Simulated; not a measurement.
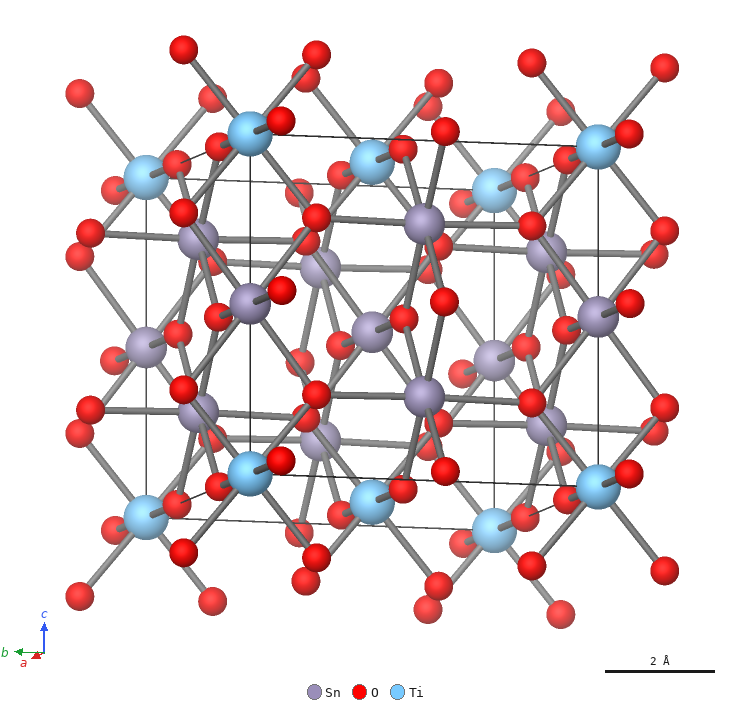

This ball-and-stick model is shown from a general direction. Lines trace the edges of the conventional unit cell. Some neighbours outside the box are added.

TiSn$_{3}$O$_{8}$, space group Cmmm (No. 65), a = 6.66 Å, b = 6.68 Å, c = 6.30 Å, α = 90.00°, β = 90.00°, γ = 90.00°.

Computational set-up: difference of finished runs, DFT, PBE, plane waves, PAW, a 420 eV plane-wave basis.

**Classify it as metallic or gapped, with the value.**

A semiconductor at this level, with a gap of 1.91 eV.

The cell started as a structure type filled with these elements by a generator (whether the compound takes this form wasn't checked). Earlier steps of the study may have refined or changed the cell and positions. It was the input of a calculation with the program.
